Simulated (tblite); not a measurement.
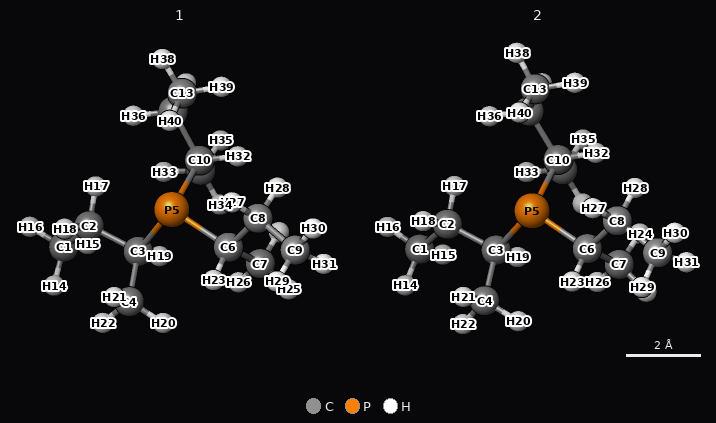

Two geometries of C₁₂H₂₇P, drawn at one scale. One is the start of a relaxation, the other its converged end. Style: ball-and-stick. Shown from a free direction.

The calculation used GFN2-xTB geometry optimisation, gas phase in tblite. 

### Which geometry has the lower energy?

Structure 1 is the relaxed one. The energy falls by 4.47 kcal/mol in 104 geometry steps. The atom that moves furthest after the best rigid fit is an H atom (0.32 Å). Largest moves by element: H 0.32 Å, C 0.18 Å, P 0.08 Å. Some distances before and after: C–P 1.859 → 1.896 Å, C–H 1.109 → 1.090 Å, C–C 1.551 → 1.534 Å, C–C 1.508 → 1.525 Å. Among the angles between lasting bonds that change: C–C–P 110.7° → 106.6°, P–C–C 111.3° → 108.1°, C–P–C 105.1° → 102.0°. The run took 2 s on 1 thread of Arm Neoverse V1, on a shared host.
